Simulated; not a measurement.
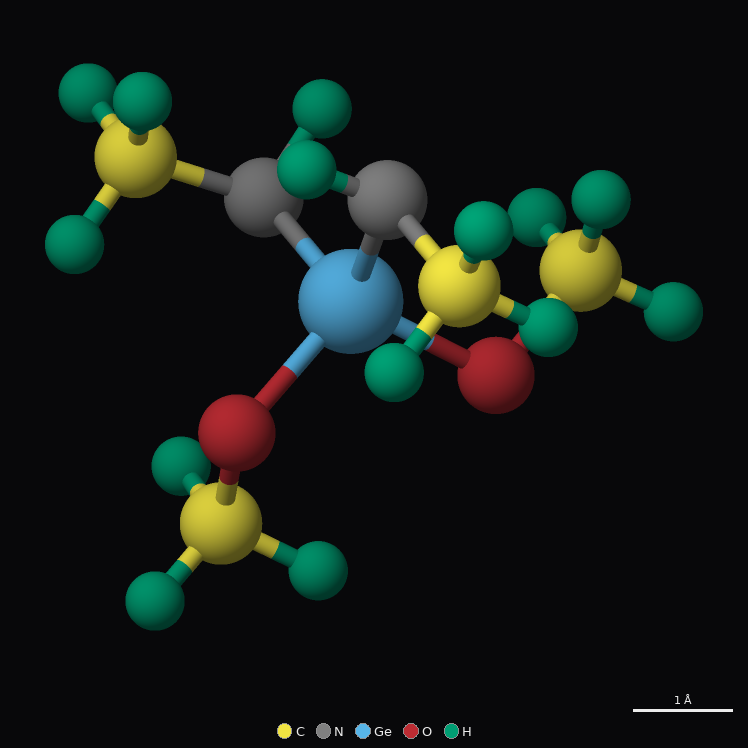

The picture shows the input geometry.

Input file:

```yaml
crystal:
  periodic: [false, false, false]
  atoms:
    - {symbol: C, position_ang: [-1.907200, -1.852600, 0.166900]}
    - {symbol: N, position_ang: [-1.664100, -0.553600, -0.382000]}
    - {symbol: Ge, position_ang: [0.047900, 0.048600, -0.073400]}
    - {symbol: N, position_ang: [0.296100, 0.307100, 1.791600]}
    - {symbol: C, position_ang: [1.685800, 0.811300, 2.012700]}
    - {symbol: O, position_ang: [0.429200, 1.516100, -1.014900]}
    - {symbol: C, position_ang: [-0.538200, 2.528700, -0.663200]}
    - {symbol: O, position_ang: [1.195800, -1.285300, -0.584800]}
    - {symbol: C, position_ang: [1.179000, -1.385100, -2.024900]}
    - {symbol: H, position_ang: [-1.225200, -2.570800, -0.295900]}
    - {symbol: H, position_ang: [-1.712000, -1.861100, 1.281900]}
    - {symbol: H, position_ang: [-2.949600, -2.163200, -0.017700]}
    - {symbol: H, position_ang: [-2.316000, 0.128700, 0.140100]}
    - {symbol: H, position_ang: [0.193600, -0.525200, 2.275300]}
    - {symbol: H, position_ang: [1.882300, 1.715100, 1.453900]}
    - {symbol: H, position_ang: [2.393900, 0.044300, 1.605100]}
    - {symbol: H, position_ang: [1.843400, 0.991200, 3.050300]}
    - {symbol: H, position_ang: [-0.519600, 2.687500, 0.460600]}
    - {symbol: H, position_ang: [-1.530000, 2.249100, -0.966000]}
    - {symbol: H, position_ang: [-0.252600, 3.452400, -1.115400]}
    - {symbol: H, position_ang: [1.849000, -2.157900, -2.335700]}
    - {symbol: H, position_ang: [0.139500, -1.613100, -2.324700]}
    - {symbol: H, position_ang: [1.558400, -0.430000, -2.465300]}
basis:
  gaussian: {orbitals: def2-SVP}
hamiltonian: {xc: pbe, dispersion: d4}
relax: {f_tol: 0.03, max_steps: 200}
```

Result (its end):

```
mean field -67931.40060315 eV, -2496.4329266088 hartree, gradient 2.1e-5 eV, S^2 0.000000; 1 other end points of the search recorded, 0 dependent functions left out
the calculation of the forces begins
reference -67931.40065082 eV, -2496.4329283604 hartree; 50, 50 occupied and 164, 164 virtual orbitals, 2425 factors
Total energy: -67931.96889393 eV, -2496.4538109096 hartree
Atom 0 at    -2.312747    -1.750645    -0.264732 Å, force     0.013417    -0.004588    -0.001196 eV/Å
Atom 1 at    -1.618007    -0.830794     0.618285 Å, force    -0.022312     0.012881     0.014276 eV/Å
Atom 2 at     0.056771    -0.201123     0.288028 Å, force     0.000953    -0.004108    -0.012583 eV/Å
Atom 3 at     0.734794     0.333537     1.894185 Å, force    -0.003879    -0.000910    -0.003062 eV/Å
Atom 4 at     1.990449     1.066689     1.971331 Å, force     0.005486     0.002504     0.001162 eV/Å
Atom 5 at     0.220190     1.207502    -0.835059 Å, force    -0.001264     0.002120     0.003799 eV/Å
Atom 6 at    -0.637837     2.316455    -0.652752 Å, force     0.005564    -0.002141     0.005575 eV/Å
Atom 7 at     0.947115    -1.502506    -0.562598 Å, force    -0.003450    -0.003003    -0.001649 eV/Å
Atom 8 at     1.280915    -1.419695    -1.939811 Å, force     0.011482     0.001801     0.003558 eV/Å
Atom 9 at    -1.563815    -2.358880    -0.811137 Å, force    -0.004195     0.001030     0.002372 eV/Å
Atom 10 at    -2.946511    -2.461332     0.310949 Å, force    -0.001623    -0.002863    -0.001861 eV/Å
Atom 11 at    -2.965626    -1.260193    -1.025777 Å, force    -0.000810     0.005115    -0.001563 eV/Å
Atom 12 at    -2.219112    -0.251648     1.208674 Å, force     0.010503    -0.010634    -0.009774 eV/Å
Atom 13 at     0.607873    -0.354417     2.642134 Å, force     0.003055     0.002001     0.004915 eV/Å
Atom 14 at     2.068584     1.743298     1.096234 Å, force    -0.000009     0.001207    -0.000650 eV/Å
Atom 15 at     2.902538     0.423947     1.971182 Å, force     0.000715     0.000880     0.000852 eV/Å
Atom 16 at     2.026198     1.703093     2.882981 Å, force    -0.000669    -0.000739    -0.000705 eV/Å
Atom 17 at    -0.370822     2.920445     0.247129 Å, force    -0.001494    -0.000293    -0.002484 eV/Å
Atom 18 at    -1.709164     2.019303    -0.549072 Å, force    -0.002465    -0.001608     0.000443 eV/Å
Atom 19 at    -0.556781     2.977536    -1.541897 Å, force     0.000751     0.001007    -0.001887 eV/Å
Atom 20 at     2.221441    -1.987677    -2.108630 Å, force    -0.002850     0.000751    -0.000293 eV/Å
Atom 21 at     0.490585    -1.876418    -2.581211 Å, force    -0.006356    -0.002263     0.000815 eV/Å
Atom 22 at     1.432370    -0.374278    -2.283938 Å, force    -0.000551     0.001854    -0.000060 eV/Å
Dipole moment:    -0.256764     0.135049     0.173103 e Å
```

Run time: the calculation behind this (23 atoms in its input) took 93 s of wall time on one NVIDIA H100 GPU, with 4 threads (processor not recorded). The GPU was shared, so the time is rough. The program was a development build.
